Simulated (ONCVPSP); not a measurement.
**Pseudopotential generation for nitrogen: ONCV, PBEsol**

Do these settings give a usable potential? It is generated, then checked for transferability, scattering, ghosts and hardness.

Program: ONCVPSP 4.0.1. Reference atom: PBEsol, scalar-relativistic, spherical and spin-unpolarised. All values are calculated.

## (1) The atom and the settings

Typed settings, in words:

```
element                 : nitrogen (N, Z = 7)
type                    : optimised norm-conserving Vanderbilt (ONCV)
frozen core             : [He]
valence charge          : 5
reference configuration : 2s2 2p1 (charge +2)
partial waves           : 2s: rc 0.95 bohr, ncon 5, nbas 9, qcut 6.1 1/bohr, local; 2p: rc 1.40 bohr, ncon 4, nbas 7, qcut 10.5 1/bohr, 2 projectors, debl 3.7 Ha; d scattering state at 0.34 Ha: rc 1.15 bohr, ncon 4, nbas 9, qcut 7.8 1/bohr, 3 projectors, debl 2.8 Ha
local potential         : the s channel
core correction         : not asked for
```

An earlier all-electron run gives the scale for the radii.

All-electron outer shells of the reference configuration (PBEsol, scalar-relativistic, ld1.x):

```csv
shell,level (eV),outermost node (bohr),outermost maximum (bohr)
1s,-422.16,–,0.15
2s,-48.96,0.32,0.96
2p,-37.36,–,0.86
```

## (2) The generation run

The input, N.dat:

```
# ATOM AND REFERENCE CONFIGURATION
# atsym  z   nc   nv     iexc    psfile
  N 7.00    1    2  -116133      upf
#
#   n    l    f
    1    0    2.00
    2    0    2.00
    2    1    1.00
#
# PSEUDOPOTENTIAL AND OPTIMIZATION
# lmax
    2
#
#   l,   rc,      ep,       ncon, nbas, qcut
    0    0.95    0.00    5    9    6.10
    1    1.40    0.00    4    7   10.50
    2    1.15    0.34    4    9    7.80
#
# LOCAL POTENTIAL
# lloc, lpopt,  rc(5),   dvloc0
    0    5    0.95    0.00
#
# VANDERBILT-KLEINMAN-BYLANDER PROJECTORs
# l, nproj, debl
    0    0    2.90
    1    2    3.70
    2    3    2.80
#
# MODEL CORE CHARGE
# icmod, fcfact, rcfact
    0    0.00    0.00
#
# LOG DERIVATIVE ANALYSIS
# epsh1, epsh2, depsh
   -3.00    5.00    0.02
#
# OUTPUT GRID
# rlmax, drl
    6.00    0.01
#
# TEST CONFIGURATIONS
# ncnf
    4
# nvcnf
#   n    l    f
    2
    2    0    2.00
    2    1    3.00
#
    2
    2    0    2.00
    2    1    2.00
#
    2
    2    0    2.00
    2    1    0.00
#
    2
    2    0    0.00
    2    1    5.00
#
```

Launch:

```
$ oncvpsp.x < N.dat > N.out
```

What the program wrote to N.out (without the consistency checks and plot data):

```text
ONCVPSP  (Optimized Norm-Conservinng Vanderbilt PSeudopotential)
scalar-relativistic version 4.0.1

#   n    l    f        energy (Ha)
    1    0    2.00    -1.5514143E+01
    2    0    2.00    -1.7993126E+00
    2    1    1.00    -1.3731031E+00

Reference configufation results
  iterations    21
  all-electron total energy (Ha)   -5.26887532D+01

Begin loop to  construct optimized pseudo wave functions
and semi-local pseudopoentials for all angular momenta

Calculating optimized projector #   1

 for l=   0

    Fraction of norm inside rc  0.357463
    Optimizing pswf for qcut=   6.08 a_B^-1,  ecut=  18.50 Ha
    Residual kinetic energy error=  1.29D-02 Ha

    Energy error per electron        Cutoff
         Ha          eV             Ha
         0.01000     0.27211       19.85
         0.00100     0.02721      115.33
         0.00010     0.00272      230.42
         0.00001     0.00027      263.11

   Wellstate for l =  1  n =  5
     eigenvalue =   2.3269
     asymptotic potential =   2.8269
     half-point radius =  3.4814

Calculating optimized projector #   1

 for l=   1

    Fraction of norm inside rc  0.729655
    Optimizing pswf for qcut=  10.49 a_B^-1,  ecut=  55.00 Ha
    Residual kinetic energy error=  1.48D-07 Ha

    Energy error per electron        Cutoff
         Ha          eV             Ha
         0.01000     0.27211       25.63
         0.00100     0.02721       34.12
         0.00010     0.00272       41.29
         0.00001     0.00027       46.76

Calculating optimized projector #   2

 for l=   1

    Fraction of norm inside rc  0.060111
    Optimizing pswf for qcut=  10.49 a_B^-1,  ecut=  55.00 Ha
    Residual kinetic energy error=  1.55D-06 Ha

    Energy error per electron        Cutoff
         Ha          eV             Ha
         0.01000     0.27211       25.33
         0.00100     0.02721       35.68
         0.00010     0.00272       43.85
         0.00001     0.00027       50.05

   Wellstate for l =  2  n =  4
     eigenvalue =   0.3400
     asymptotic potential =   0.8400
     half-point radius =  4.8041

   Wellstate for l =  2  n =  5
     eigenvalue =   3.1400
     asymptotic potential =   3.6400
     half-point radius =  2.8477

   Wellstate for l =  2  n =  6
     eigenvalue =   5.9400
     asymptotic potential =   6.4400
     half-point radius =  2.7551

Calculating optimized projector #   1

 for l=   2

    Fraction of norm inside rc  0.032496
    Optimizing pswf for qcut=   7.79 a_B^-1,  ecut=  30.34 Ha
    Residual kinetic energy error=  2.60D-05 Ha

    Energy error per electron        Cutoff
         Ha          eV             Ha
         0.01000     0.27211        8.06
         0.00100     0.02721       16.16
         0.00010     0.00272       25.20
         0.00001     0.00027       48.26

Calculating optimized projector #   2

 for l=   2

    Fraction of norm inside rc  0.072008
    Optimizing pswf for qcut=   7.79 a_B^-1,  ecut=  30.34 Ha
    Residual kinetic energy error=  3.02D-04 Ha

    Energy error per electron        Cutoff
         Ha          eV             Ha
         0.01000     0.27211       16.05
         0.00100     0.02721       25.78
         0.00010     0.00272       34.62
         0.00001     0.00027       68.96

Calculating optimized projector #   3

 for l=   2

    Fraction of norm inside rc  0.053392
    Optimizing pswf for qcut=   7.79 a_B^-1,  ecut=  30.34 Ha
    Residual kinetic energy error=  1.31D-03 Ha

    Energy error per electron        Cutoff
         Ha          eV             Ha
         0.01000     0.27211       20.86
         0.00100     0.02721       31.39
         0.00010     0.00272       40.62
         0.00001     0.00027       99.37

Construct Vanderbilt / Kleinmman-Bylander projectors

B matrix Hermiticity error, ll=   1
   1   2    1.0157E-04

  Orthonormal projector coefficients -1.0187E+01 -2.2666E+00

B matrix Hermiticity error, ll=   2
   1   2    3.3244E-05
   1   3   -6.9726E-05
   2   3    7.0889E-05

  Orthonormal projector coefficients -6.5511E+01 -6.0372E+00 -1.4913E+00

Pseudoatom total energy   -8.070829

Diagnostic tests using Vanderbilt-Kleinman-Bylander pseudopotentials
  1 or more projectors used as specified by nproj input data

   l    rcore       rmatch      e in        delta e   norm test  slope test

   0   0.9502639   0.9791160  -1.7993126  -0.0000170   1.0000004   1.0002251

   1   1.4018870   1.4444513  -1.3731031  -0.0000059   1.0000278   1.0000450
   1   1.4018870   1.4444513   2.3268969   0.0000646   1.0000908   1.0000908

   2   1.1507464   1.1856856   0.3400000  -0.0000028   1.0000927   1.0000927
   2   1.1507464   1.1856856   3.1400000   0.0000080   1.0001720   1.0001720
   2   1.1507464   1.1856856   5.9400000  -0.0000636   1.0002819   1.0002819

 Testing for bound ghosts
   n   l    E NL Schr. Eq   E Basis Diag.   E Cutoff

   2   1       -1.373109       -1.370354    113.01

   3   2       -0.294137        0.072066    416.44

 Testing for highly-localized positive-energy ghosts
       l    <radius>/rc     E Basis Diag.   E Cutoff

       2        0.983183      171.740751    416.44  WARNING - GHOST(+)

Test configuration 0

   n   l     f        eae           eps        diff
   1   0  2.0000  -15.51414266
   2   0  2.0000   -1.79931263   -1.79932958   -1.70D-05
   2   1  1.0000   -1.37310305   -1.37310898   -5.93D-06

    Total energies and differences
      AE_ref= -5.26887532D+01  AE_tst= -5.26887532D+01  dif=  0.00D+00
      PS_ref= -8.07082910D+00  PS_tst= -8.07082910D+00  dif=  3.55D-15
      PSP excitation error= -3.55D-15

Test configuration 1

   n   l     f        eae           eps        diff
   1   0  2.0000  -14.07826094
   2   0  2.0000   -0.67823740   -0.67735301    8.84D-04
   2   1  3.0000   -0.25857614   -0.25985905   -1.28D-03

    Total energies and differences
      AE_ref= -5.26887532D+01  AE_tst= -5.42417131D+01  dif= -1.55D+00
      PS_ref= -8.07082910D+00  PS_tst= -9.62748605D+00  dif= -1.56D+00
      PSP excitation error=  3.70D-03

Test configuration 2

   n   l     f        eae           eps        diff
   1   0  2.0000  -14.70031204
   2   0  2.0000   -1.18720198   -1.18765328   -4.51D-04
   2   1  2.0000   -0.75697434   -0.75936333   -2.39D-03

    Total energies and differences
      AE_ref= -5.26887532D+01  AE_tst= -5.37448299D+01  dif= -1.06D+00
      PS_ref= -8.07082910D+00  PS_tst= -9.12861984D+00  dif= -1.06D+00
      PSP excitation error=  1.71D-03

Test configuration 3

   n   l     f        eae           eps        diff
   1   0  2.0000  -16.50284249
   2   0  2.0000   -2.49361961   -2.48725861    6.36D-03

    Total energies and differences
      AE_ref= -5.26887532D+01  AE_tst= -5.09657752D+01  dif=  1.72D+00
      PS_ref= -8.07082910D+00  PS_tst= -6.35283910D+00  dif=  1.72D+00
      PSP excitation error=  4.99D-03

Test configuration 4

   n   l     f        eae           eps        diff
   1   0  2.0000  -14.13506096
   2   1  5.0000   -0.28849106   -0.28933616   -8.45D-04

    Total energies and differences
      AE_ref= -5.26887532D+01  AE_tst= -5.34003274D+01  dif= -7.12D-01
      PS_ref= -8.07082910D+00  PS_tst= -8.79151504D+00  dif= -7.21D-01
      PSP excitation error=  9.11D-03
```

It took 4.1 s on 1 thread of Intel Xeon Platinum 8375C at 2.90GHz, shared host.

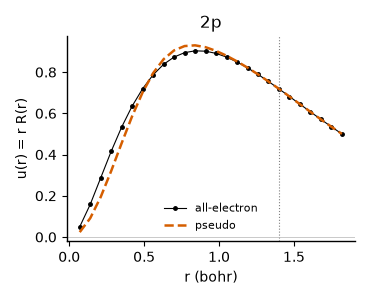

Bound waves of the atom and their pseudo partners (2p), with the matching radii dotted. The curves join 26 sampled radii.

## (3) The configuration tests of the same run

Energies count from the reference configuration 2s2 2p1; the error is all-electron less pseudo.

```tsv
valence configuration	charge	ΔE all-electron (eV)	error AE − PS (meV)
2s2 2p3	0	-42.258	+101
2s2 2p2	+1	-28.737	+47
2s2 2p0	+3	46.885	+136
2s0 2p5	0	-19.363	+248
```

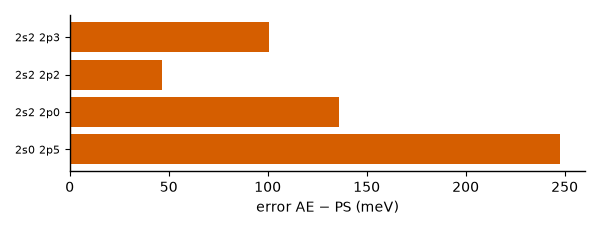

Error of the potential in each test configuration.

## (4) Scattering by logarithmic derivatives

Taken from the files of the generation run. The phase is arctan(r·R′/R) of the radial function R, unwrapped, with energies in Ha. A pole is an energy at which the radial function vanishes at the test radius. The pseudo phase is shifted by a multiple of π to meet the all-electron one at the reference energy. Levels narrower than the energy grid can be missing from the poles. The last column is the largest difference on the grid between −0.5 and +0.5 Ha.

| channel | radius (bohr) | reference (Ha) | poles AE | poles PS | window around the reference with phases within 0.05 rad (Ha) | largest difference near zero (rad) |
| --- | --- | --- | --- | --- | --- | --- |
| s | 0.96 | -1.80 | 4.39 | 3.81 | the whole range | 0.006 |
| p | 1.42 | -1.37 | -0.34 | -0.34 | the whole range | 0.000 |
| d | 1.16 | 0.34 | none | none | the whole range | 0.000 |

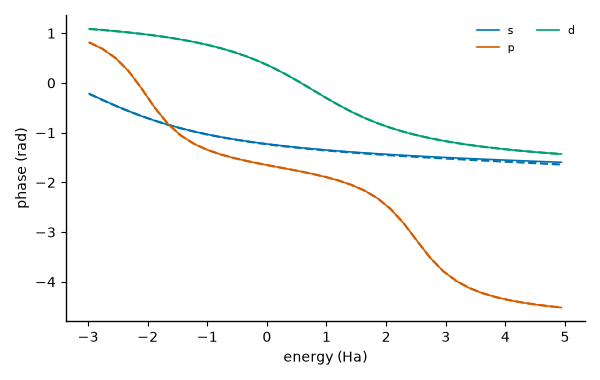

Phases by channel: all-electron solid, pseudo dashed.

## (5) Convergence and ghost test

From the same output: the cutoffs (Ha) at which the residual kinetic energy of the hardest occupied pseudo-wave falls to 1 and 0.1 mHa per electron are 115 Ha and 230 Ha.

The program's own ghost test: no bound ghost flagged; GHOST(+) flagged for d at 4673.3 eV.

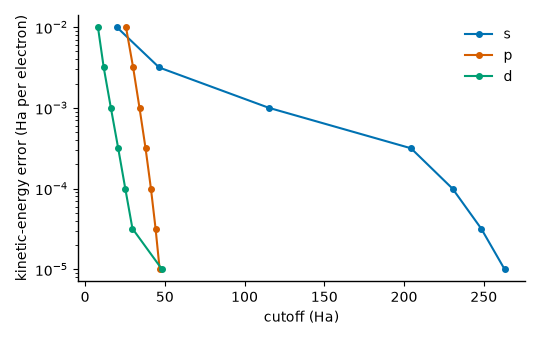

Convergence profile of the first projector's wave in each channel.

## (6) Outcome

```
                                                quantity                  value
  cutoffs for 1 and 0.1 mHa per electron, occupied waves      115 Ha and 230 Ha
                                            bound ghosts             none found
                                          GHOST(+) flags           d at 4673 eV
                            largest test error (AE − PS)  +248 meV, for 2s0 2p5
largest phase difference near zero energy, channels read              0.006 rad
```

By total energies transferability is poor: the largest error is 248 meV on 19.4 eV, for 2s0 2p5. By its cutoff, 115 Ha for the looser tolerance, it is very hard. At the looser tolerance the 2s wave is the slowest; 2p needs 34 Ha. The program's ghost test flags no bound state. Near zero energy the phases of the channels with partial waves agree within 0.006 rad. The program also flags highly localised states, GHOST(+) (d). These are tests on the free atom; a crystal test is still owed.
